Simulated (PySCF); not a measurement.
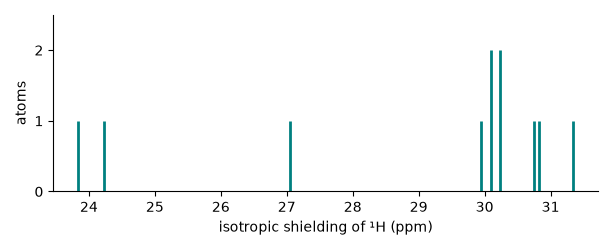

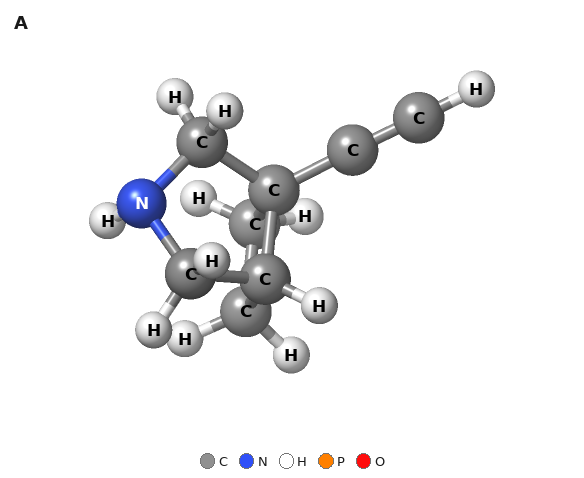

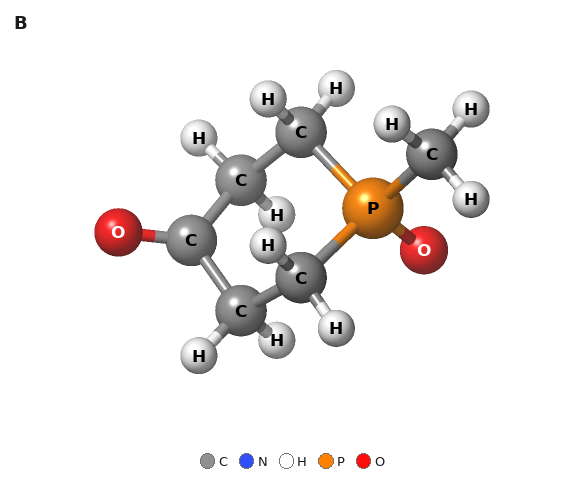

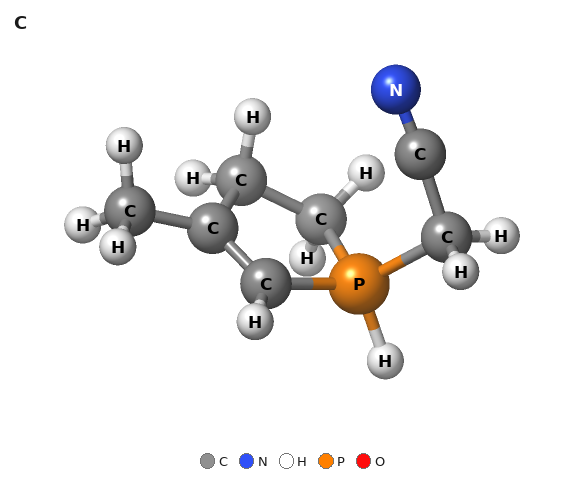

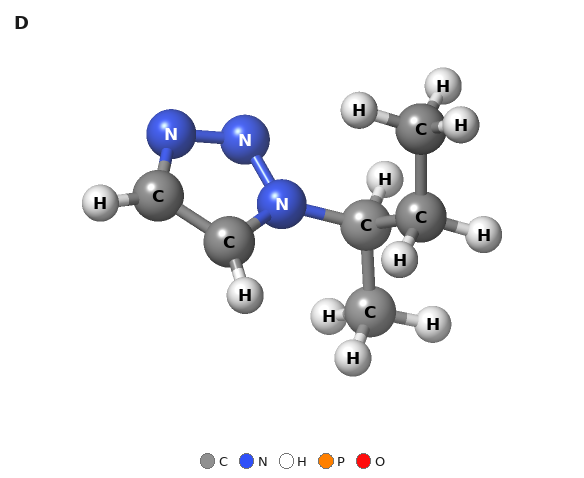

The sticks are computed shieldings of one of the molecules, for one fixed geometry (GFN2-xTB) with near-equal lines merged to their mean. Low shielding means a high chemical shift. Method: GIAO PBE0/pcSseg-1 NMR shielding, non-relativistic, gas phase (PySCF 2.14.0).

### Which molecule gives this pattern?

D, `CC[C@@H](C)n1ccnn1`. Its 11 H atoms give lines at 23.83, 24.23, 27.05, 29.94, 30.10 (2 atoms), 30.23 (2 atoms), 30.75, 30.83, 31.34 ppm.

The geometry is semi-empirical. Around P such bond lengths and angles can be off by a tenth of an ångström or more and by several degrees, and values that hang on the shape move with them.

Run times: 4 timed runs behind this (PBE0/pcSseg-1 NMR shielding; inputs of 20 atoms) took 34 to 50 s of wall time each, on one thread of Arm Neoverse V1. The hosts were shared with other jobs, which can slow a run.
